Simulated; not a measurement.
Single-point calculation of YbPd

- system: YbPd (Pm-3m, 2 atoms in the cell)
- method: DFT PBE, scalar-relativistic, plane waves, PAW, no spin polarisation

The structure was built on a prototype by a generator; it need not be a known phase. Figures and captions count atoms from 1; the log counts them from 0 in places.

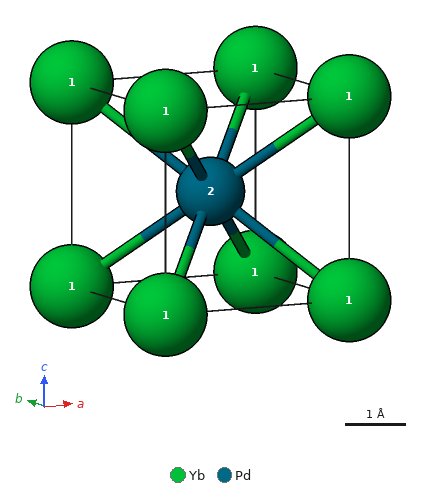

Fig. 1: The structure as given in the input (ball-and-stick view of the cell of the calculation, seen at an oblique angle; atoms are numbered from 1 in the order of the input).

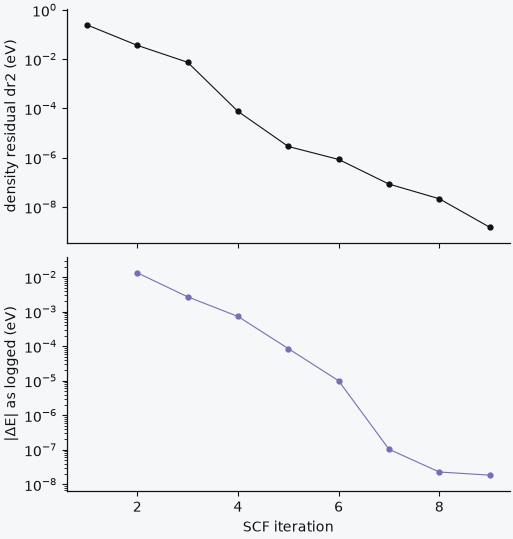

Fig. 2: Convergence of the self-consistent field: density residual dr2 and size of the energy change against the SCF iteration. The residual falls at every step.

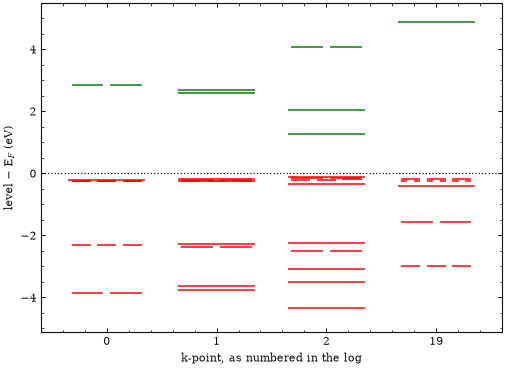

Fig. 3: Kohn–Sham levels near the Fermi level (dotted) at the few k-points that the log prints; levels within 0.02 eV of each other stand side by side. The system is metallic on the full mesh.

These pictures come from the run below.

**The input**
```yaml
crystal:
  lattice:
    - [3.4470001228, 0.0, 0.0]
    - [0.0, 3.4470001228, 0.0]
    - [0.0, 0.0, 3.4470001228]
  atoms:
    - { symbol: Yb, position: [0.0, 0.0, 0.0] }
    - { symbol: Pd, position: [0.5, 0.5, 0.5] }
basis:
  ecutwfc: 420
kpoints:
  mp_grid: { grid: [6, 6, 6] }
hamiltonian:
  xc: pbe
scf:
  occupations: { method: gaussian, width: 0.1 }
output:
  forces: true
  stress: true
  eigenvalues: true
```

Run as:
```bash
dft run input.yaml --threads 4 --pin off --max-ram 10240MiB --backend cpu --events-out ev --progress --plain --runs-dir out
```

**Output**
```
Engine: dft, x86_64-unknown-linux-gnu
Pseudopotentials: kind: paw
Pseudopotential: Yb, paw, valence charge 24, recommended cutoff 420 eV (normal), Yb.paw
Pseudopotential: Pd, paw, valence charge 18, recommended cutoff 420 eV (normal), Pd.paw
Functional definition: PBE
  parameter kappa = 0.804
  parameter beta = 0.06672455060314922
  exchange = pbe_x(kappa = kappa, mu = beta*pi^2/3)
  correlation = pbe_c(beta = beta)
Crystal: 2 atoms, lattice volume = 40.957 Å³
Basis set: ecut = 420 eV, 799 PW (Γ), exchange–correlation on 48×48×48 points (8 copies of the dense FFT grid, shifted against one another)
Bands: 26, of which v1, the nominal top of the filled ones, is band 21 counted from 1 (20 counted from 0)
Symmetry: 48 space group operations
Space group: Pm-3m (ITA 221), of the structure as read, at distance tolerance 3.4e-5 Å
k-points: 20 of 216
Non-local potential: Yb, projectors of the file, l = 0: 3, l = 1: 2, l = 2: 2, l = 3: 3
Non-local potential: Pd, projectors of the file, l = 0: 2, l = 1: 2, l = 2: 2, l = 3: 1
PAW form: soft (Blöchl's): semilocal exchange-correlation on the pseudo side does not see the compensation charge
PAW one-centre angular grid: Yb, 590 points (default); XC on 64 Gauss nodes
PAW one-centre angular grid: Pd, 590 points (default); XC on 64 Gauss nodes
Initial density: superposition of atomic densities (neutral atoms: chi_scale 0, normalization atom), corrected by the library's trained network
Initial wavefunctions: pseudopotential atomic-orbital guess
Functional: x = pbe(κ = 0.804, μ = 0.2195149727645171), c = pbe(β = 0.06672455060314922)
SCF iter   1: F=—  HF=-20769.353086 eV  |F-HF|=—  |Δ(HF+E_count)|=         —  Δρ=2.47e-2  dr2=2.48e-1  ethr=1.77e-3  ⟨swp⟩=5.8  Hψ=2250  notcnv=0
preconditioner: auto → Kerker (q_TF=auto, 2.740 Å⁻¹)  [metal: Δε(μ)=0.092 eV  Ē_g=9.389 eV  σ=0.100 eV  W_gap=0.43  n_scr=18 (ndim 8)  ℏωp=32.8 eV  f_vac=0.000  D(μ)=3.23/eV (n_scr^D=32)]
SCF iter   2: F=—  HF=-20769.339654 eV  |F-HF|=—  |Δ(HF+E_count)|=   1.34e-2  Δρ=9.24e-3  dr2=3.65e-2  ethr=5.91e-4  ⟨swp⟩=1.9  Hψ=816  notcnv=0
SCF iter   3: F=—  HF=-20769.336952 eV  |F-HF|=—  |Δ(HF+E_count)|=   2.70e-3  Δρ=3.98e-3  dr2=7.50e-3  ethr=8.68e-5  ⟨swp⟩=1.6  Hψ=618  notcnv=0
SCF iter   4: F=—  HF=-20769.336222 eV  |F-HF|=—  |Δ(HF+E_count)|=   7.30e-4  Δρ=4.98e-4  dr2=7.59e-5  ethr=1.78e-5  ⟨swp⟩=1.4  Hψ=554  notcnv=0
SCF iter   5: F=—  HF=-20769.336308 eV  |F-HF|=—  |Δ(HF+E_count)|=   8.56e-5  Δρ=9.59e-5  dr2=2.84e-6  ethr=1.81e-7  ⟨swp⟩=2.1  Hψ=928  notcnv=0
SCF iter   6: F=—  HF=-20769.336298 eV  |F-HF|=—  |Δ(HF+E_count)|=   9.98e-6  Δρ=6.14e-5  dr2=8.46e-7  ethr=6.77e-9  ⟨swp⟩=2.8  Hψ=1069  notcnv=0
SCF iter   7: F=—  HF=-20769.336298 eV  |F-HF|=—  |Δ(HF+E_count)|=   1.04e-7  Δρ=1.66e-5  dr2=8.42e-8  ethr=2.38e-10  ⟨swp⟩=7.8  Hψ=3033  notcnv=0
SCF iter   8: F=—  HF=-20769.336298 eV  |F-HF|=—  |Δ(HF+E_count)|=   2.28e-8  Δρ=8.66e-6  dr2=2.13e-8  ethr=2.01e-10  ⟨swp⟩=4.8  Hψ=1912  notcnv=0
SCF iter   9: F=-20769.336298 eV  HF=-20769.336298 eV  |F-HF|=3.18e-9  |Δ(HF+E_count)|=   1.85e-8  Δρ=1.93e-6  dr2=1.49e-9  ethr=5.06e-11  ⟨swp⟩=5.5  Hψ=2164  notcnv=0
SCF 1 converged in 9 iterations: F = -20769.336298 eV  dr2 = 1.49e-9
  greatest PAW one-centre occupation: 0.999 electrons in one spin orbital (limit 2), on the Pd atom at site 1 (counted from 0), in its partial waves of l = 0
SCF converged after 9 iterations
Free energy (F): -20769.336298 eV
Harris-Foulkes:  -20769.336298 eV  (|F-HF|=3.18e-9)
Internal energy: -20769.306888 eV  (E = F + TS)
E sigma→0 (E₀):  -20769.321593 eV
Entropy (-TS):   -0.029410 eV (-14.705 meV/atom)
Fermi energy:    16.681412 eV
--- Per-component energies (eV) ---
  E_band       = -47.528343
  E_kinetic    = 878.351064
  E_local      = -7318.634087  (includes V_loc(G=0)·N_el)
  E_nonlocal   = 755.717906
  E_hartree    = 3131.330853
  E_xc         = -336.160363
  E_vxc        = -420.424065  (∫ρ·V_xc dr)
  E_paw        = -11099.003069  (= ΣΔE_a)
  E_vpaw       = -205.202150  (= ΣTr[D̂ρ^β])
  E_aug_tail   = 0.000192  (compensation charges beyond the density's cutoff)
  E_ewald      = -6780.909385
  E_smearing   = -0.029410  (= −TS)
  E_closure    = -0.000000  (closes the sum)
  Σ components = -20769.336298   (vs F -20769.336298, Δ=0.00e0)
--- Forces (eV/Å), atoms counted from 1 ---
  atom   1  Yb    -0.00000000     0.00000000    -0.00000000
  atom   2  Pd     0.00000000     0.00000000     0.00000000
  max |Σ_I F_I| component: 1.55e-29 eV/Å
--- Stress (GPa, compression-positive) ---
        4.091684      -0.000000       0.000000
       -0.000000       4.091684       0.000000
        0.000000       0.000000       4.091684
  P = ⅓ Tr σ = 4.0917 GPa (40.917 kbar)
--- Band table (eV; the first three rows and the last of 20) ---
  k-point 0: bands = ["-67.5401", "-34.4937", "-33.2763", "-33.2763", "-33.2763", "-6.6662", "-6.6662", "-6.6662", "10.5099", "12.8112", "12.8112", "14.3692", "14.3692", "14.3692", "16.4242", "16.4242", "16.4242", "16.4477", "16.4477", "16.4477", "16.4773", "19.5238", "19.5238", "24.1106", "24.1106", "24.1106"]
  k-point 1: bands = ["-67.5400", "-34.4918", "-33.2781", "-33.2760", "-33.2760", "-6.7693", "-6.6598", "-6.6598", "11.0174", "12.9292", "13.0577", "14.3009", "14.3009", "14.3905", "16.4177", "16.4394", "16.4435", "16.4435", "16.4766", "16.4766", "16.5064", "19.2672", "19.3762", "22.2156", "22.2156", "23.6521"]
  k-point 2: bands = ["-67.5397", "-34.4882", "-33.2816", "-33.2753", "-33.2753", "-6.9686", "-6.6471", "-6.6471", "12.3387", "13.1896", "13.5841", "14.1767", "14.1767", "14.4325", "16.3428", "16.4798", "16.4798", "16.4857", "16.5397", "16.5397", "16.5692", "17.9333", "18.7127", "20.7429", "20.7429", "23.6603"]
  k-point 19: bands = ["-67.5382", "-34.4489", "-33.2895", "-33.2895", "-33.2895", "-6.9653", "-6.9653", "-6.9653", "13.6884", "13.6884", "13.6884", "15.1011", "15.1011", "16.2844", "16.4364", "16.4364", "16.4364", "16.4461", "16.4461", "16.4461", "16.5019", "16.5019", "16.5019", "21.5580", "25.3714", "25.3714"]
```

**Results in brief**

| quantity | value |
| --- | --- |
| outcome | converged |
| space group (tolerance 0.01 Å) | Pm-3m (221) |
| electrons treated | 42 |
| free energy | −20769.3363 eV |
| Fermi energy | 16.681 eV |
| gap on the k-point mesh | none (metallic) |
| pressure | 4.09 GPa |
| largest force (length of the vector) | under 0.001 eV/Å |
| hardware | 4 threads of Intel Xeon (Sapphire Rapids), 16 GiB of memory available, shared host |
| wall time | 0.73 s (CPU time 1.6 s) |
| peak memory | 0.47 GiB |
